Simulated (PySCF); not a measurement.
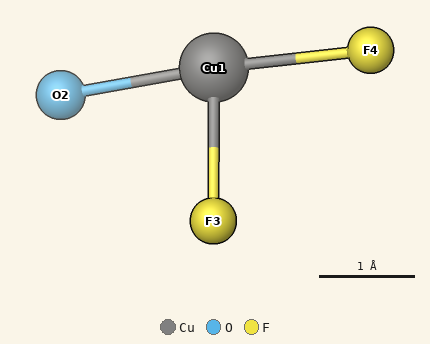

**Figure 1.** The structure (ball-and-stick view, seen at a tilt; atoms are numbered from 1 in the order of the input). Sticks mark near contacts. Bond lengths as drawn: Cu–F 1.76 Å and Cu–O 1.72 Å.

Single-point calculation, with input and output: CuOF₂

CuOF₂, multiplicity 4, computed with UKS-based PBE0, Cu def2-TZVP, O def2-TZVP, F def2-TZVP; non-relativistic Hamiltonian; density fitting (PySCF 2.14.0).

The input:
```python
from pyscf import gto, scf, dft
mol = gto.M(atom='''
Cu     0.000000     0.000000     0.000000
O     -1.719000     0.000000     0.060000
F      0.000000     0.000000     1.760000
F      1.758900     0.000000     0.061400''',
    basis={'Cu': 'def2-TZVP', 'O': 'def2-TZVP', 'F': 'def2-TZVP'},
    charge=0, spin=3)
mf = dft.UKS(mol, xc='PBE0')
mf.grids.atom_grid = (50, 194)
aux = {'Cu': 'def2-universal-JKFIT', 'O': 'def2-universal-JKFIT', 'F': 'def2-universal-JKFIT'}
mf = mf.density_fit(auxbasis=aux)
mf.conv_tol = 1e-08
mf.diis_space = 10
mf.max_cycle = 60
mf.init_guess = 'minao'
mf.verbose = 4
mf.kernel()
```

The script is an equivalent of the set-up of the self-consistent field. The run itself was carried out by a driver, which started from the orbitals of the step before it where there was one and computed the further properties.

Run on 4 threads of Arm Neoverse V2, 112 GiB of memory available, shared host.

Run as:
```bash
OMP_NUM_THREADS=4 python axn.py task.json out
```

What the program printed:
```
init E= -1914.46888674838
  alpha nocc = 29  HOMO = -0.0725089922653491  LUMO = 0.0102107397882065
  beta  nocc = 26  HOMO = -0.108689816688048  LUMO = -0.0981602505410993
cycle= 1 E= -1909.83763062398  delta_E= 4.63  |g|= 4.58  |ddm|= 1.65
  alpha nocc = 29  HOMO = -0.272180815900961  LUMO = -0.203190729079055
  beta  nocc = 26  HOMO = -0.441646058075779  LUMO = -0.336433770169511
cycle= 2 E= -1889.46794114476  delta_E= 20.4  |g|= 9.61  |ddm|= 8.85
  alpha nocc = 29  HOMO = -0.354075123102805  LUMO = -0.130322512873285
  beta  nocc = 26  HOMO = -0.520325291210895  LUMO = -0.404597317339793
cycle= 3 E= -1909.76195360569  delta_E= -20.3  |g|= 3.89  |ddm|= 7.79
  alpha nocc = 29  HOMO = -0.0418396433988892  LUMO = 0.0545180165857272
  beta  nocc = 26  HOMO = -0.200162136989194  LUMO = -0.177262824572204
cycle= 4 E= -1904.30372218894  delta_E= 5.46  |g|= 4.01  |ddm|= 4.85
  alpha nocc = 29  HOMO = -0.337349042543243  LUMO = -0.087719768410004
  beta  nocc = 26  HOMO = -0.382980862738456  LUMO = -0.343149894975157
cycle= 5 E= -1913.08246615693  delta_E= -8.78  |g|= 2.02  |ddm|= 4.72
  alpha nocc = 29  HOMO = -0.115596892781304  LUMO = -0.0206136277746509
  beta  nocc = 26  HOMO = -0.393056194686591  LUMO = -0.163549490829055
cycle= 6 E= -1912.50243028342  delta_E= 0.58  |g|= 2.25  |ddm|= 1.69
  alpha nocc = 29  HOMO = -0.339174446260175  LUMO = -0.0211857348204703
  beta  nocc = 26  HOMO = -0.331602090651101  LUMO = -0.26289096765491
  HOMO = -0.331602090651  LUMO = -0.262890967655  gap/eV = 1.86972
cycle= 7 E= -1914.55087144122  delta_E= -2.05  |g|= 0.84  |ddm|= 1.14
  alpha nocc = 29  HOMO = -0.37381127325389  LUMO = -0.0362765640509437
  beta  nocc = 26  HOMO = -0.378612994438565  LUMO = -0.277140462027124
  HOMO = -0.373811273254  LUMO = -0.277140462027  gap/eV = 2.63055
cycle= 8 E= -1914.84160849496  delta_E= -0.291  |g|= 0.301  |ddm|= 0.457
  alpha nocc = 29  HOMO = -0.346100248375576  LUMO = -0.031367149997557
  beta  nocc = 26  HOMO = -0.340612409623984  LUMO = -0.24112200152071
  HOMO = -0.340612409624  LUMO = -0.241122001521  gap/eV = 2.70727
cycle= 9 E= -1914.87212334557  delta_E= -0.0305  |g|= 0.171  |ddm|= 0.216
  alpha nocc = 29  HOMO = -0.366838712610267  LUMO = -0.035533622313288
  beta  nocc = 26  HOMO = -0.361127808329082  LUMO = -0.252507515399227
  HOMO = -0.361127808329  LUMO = -0.252507515399  gap/eV = 2.95571
cycle= 10 E= -1914.880593838  delta_E= -0.00847  |g|= 0.0871  |ddm|= 0.105
  alpha nocc = 29  HOMO = -0.367123564788385  LUMO = -0.0376017240157935
  beta  nocc = 26  HOMO = -0.361169954279567  LUMO = -0.245803473038353
  HOMO = -0.36116995428  LUMO = -0.245803473038  gap/eV = 3.13928
cycle= 11 E= -1914.88332585939  delta_E= -0.00273  |g|= 0.0255  |ddm|= 0.0677
  alpha nocc = 29  HOMO = -0.3665988174873  LUMO = -0.0372434165588587
  beta  nocc = 26  HOMO = -0.362147714897919  LUMO = -0.244193810790135
  HOMO = -0.362147714898  LUMO = -0.24419381079  gap/eV = 3.20969
cycle= 12 E= -1914.88353452637  delta_E= -0.000209  |g|= 0.0225  |ddm|= 0.0231
  alpha nocc = 29  HOMO = -0.365196560302721  LUMO = -0.0368405291708385
  beta  nocc = 26  HOMO = -0.361698512279192  LUMO = -0.244575334155807
  HOMO = -0.361698512279  LUMO = -0.244575334156  gap/eV = 3.18708
cycle= 13 E= -1914.88372559251  delta_E= -0.000191  |g|= 0.00579  |ddm|= 0.0123
  alpha nocc = 29  HOMO = -0.364921461478716  LUMO = -0.0367107272574714
  beta  nocc = 26  HOMO = -0.362072513904489  LUMO = -0.245132036702877
  HOMO = -0.362072513904  LUMO = -0.245132036703  gap/eV = 3.18211
cycle= 14 E= -1914.88376106831  delta_E= -3.55e-05  |g|= 0.005  |ddm|= 0.0121
  alpha nocc = 29  HOMO = -0.365290079747282  LUMO = -0.0368386460421775
  beta  nocc = 26  HOMO = -0.362403107169581  LUMO = -0.244862518027384
  HOMO = -0.36240310717  LUMO = -0.244862518027  gap/eV = 3.19844
cycle= 15 E= -1914.8837780517  delta_E= -1.7e-05  |g|= 0.0022  |ddm|= 0.0064
  alpha nocc = 29  HOMO = -0.365427338862916  LUMO = -0.0369671675685126
  beta  nocc = 26  HOMO = -0.362611713418412  LUMO = -0.245099197278445
  HOMO = -0.362611713418  LUMO = -0.245099197278  gap/eV = 3.19768
cycle= 16 E= -1914.88378419465  delta_E= -6.14e-06  |g|= 0.00152  |ddm|= 0.00545
  alpha nocc = 29  HOMO = -0.365546060938341  LUMO = -0.0370914948664378
  beta  nocc = 26  HOMO = -0.362715241805505  LUMO = -0.245187002667692
  HOMO = -0.362715241806  LUMO = -0.245187002668  gap/eV = 3.19811
cycle= 17 E= -1914.88378716917  delta_E= -2.97e-06  |g|= 0.000292  |ddm|= 0.00444
  alpha nocc = 29  HOMO = -0.365543157377049  LUMO = -0.0371177056911023
  beta  nocc = 26  HOMO = -0.362783071890071  LUMO = -0.245283544939917
  HOMO = -0.36278307189  LUMO = -0.24528354494  gap/eV = 3.19732
cycle= 18 E= -1914.88378764873  delta_E= -4.8e-07  |g|= 0.000188  |ddm|= 0.00197
  alpha nocc = 29  HOMO = -0.365560571577969  LUMO = -0.0371265330599329
  beta  nocc = 26  HOMO = -0.362831543746503  LUMO = -0.24531184452506
  HOMO = -0.362831543747  LUMO = -0.245311844525  gap/eV = 3.19787
cycle= 19 E= -1914.88378775369  delta_E= -1.05e-07  |g|= 0.000106  |ddm|= 0.000698
  alpha nocc = 29  HOMO = -0.36555032517963  LUMO = -0.037126150685836
  beta  nocc = 26  HOMO = -0.362846897585147  LUMO = -0.245337683300087
  HOMO = -0.362846897585  LUMO = -0.2453376833  gap/eV = 3.19759
cycle= 20 E= -1914.88378780944  delta_E= -5.57e-08  |g|= 8.71e-05  |ddm|= 0.000577
  alpha nocc = 29  HOMO = -0.365552094714301  LUMO = -0.0371293840384794
  beta  nocc = 26  HOMO = -0.362856734670223  LUMO = -0.245356655298046
  HOMO = -0.36285673467  LUMO = -0.245356655298  gap/eV = 3.19734
cycle= 21 E= -1914.88378783087  delta_E= -2.14e-08  |g|= 3.92e-05  |ddm|= 0.000443
  alpha nocc = 29  HOMO = -0.365553911018223  LUMO = -0.0371302699706746
  beta  nocc = 26  HOMO = -0.362859816182331  LUMO = -0.245358957515839
  HOMO = -0.362859816182  LUMO = -0.245358957516  gap/eV = 3.19736
cycle= 22 E= -1914.88378783383  delta_E= -2.96e-09  |g|= 2.43e-05  |ddm|= 0.000115
  alpha nocc = 29  HOMO = -0.365558172129983  LUMO = -0.0371321141080259
  beta  nocc = 26  HOMO = -0.362860006088673  LUMO = -0.245358147618694
  HOMO = -0.362860006089  LUMO = -0.245358147619  gap/eV = 3.19739
```

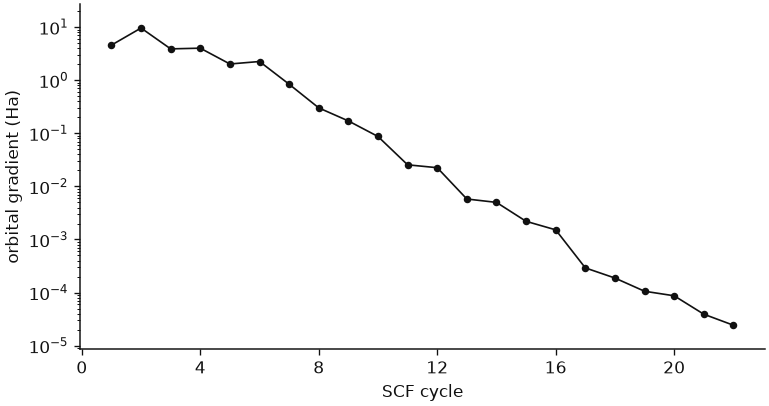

**Figure 2.** Convergence of the self-consistent field: orbital gradient against the SCF cycle. The residual comes down, with one marked jump up, by a factor of about 2, at step 2.

```
Extra cycle  E= -1914.8837878331  delta_E= 7.34e-10  |g|= 7.69e-05  |ddm|= 5.26e-05
converged SCF energy = -1914.8837878331  <S^2> = 3.7691757  2S+1 = 4.0095764
```

Results in brief:

| quantity | value |
| --- | --- |
| outcome | converged |
| SCF energy | −1914.883788 hartree |
| wall time | 25 s (CPU time 81 s) |
| peak memory | 0.59 GiB |
